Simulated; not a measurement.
# Neighbours in InGa₇As₈, shell by shell

InGa₇As₈ in the cubic space group F4̄3m, a = 11.447 Å. Cell and atoms were relaxed with r²SCAN.

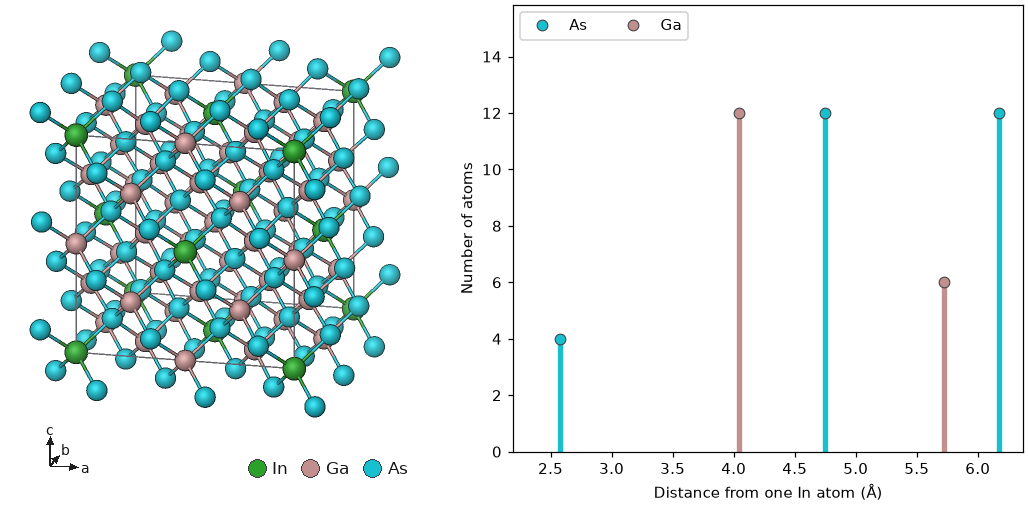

Counting outward from one In, the atoms come in shells: 4 As at 2.58 Å, 12 Ga at 4.05 Å, 12 As at 4.75 Å and 6 Ga at 5.72 Å. A pair distribution function has its peaks at these distances, each broadened by the atoms' motion.

| distance (Å) | element | atoms |
| --- | --- | --- |
| 2.576 | As | 4 |
| 4.047 | Ga | 12 |
| 4.746 | As | 12 |
| 5.723 | Ga | 6 |
| 6.173 | As | 12 |

The structure was constructed for the calculation and doesn't come from an experiment.

Measured cost: 2.7 min on 4 threads of Intel Xeon at 2.50GHz (Skylake/Cascade Lake), shared host (cell relaxation, r2SCAN, InGa7As8, 16 atoms, k-mesh 4×4×4, cutoff 500 eV).
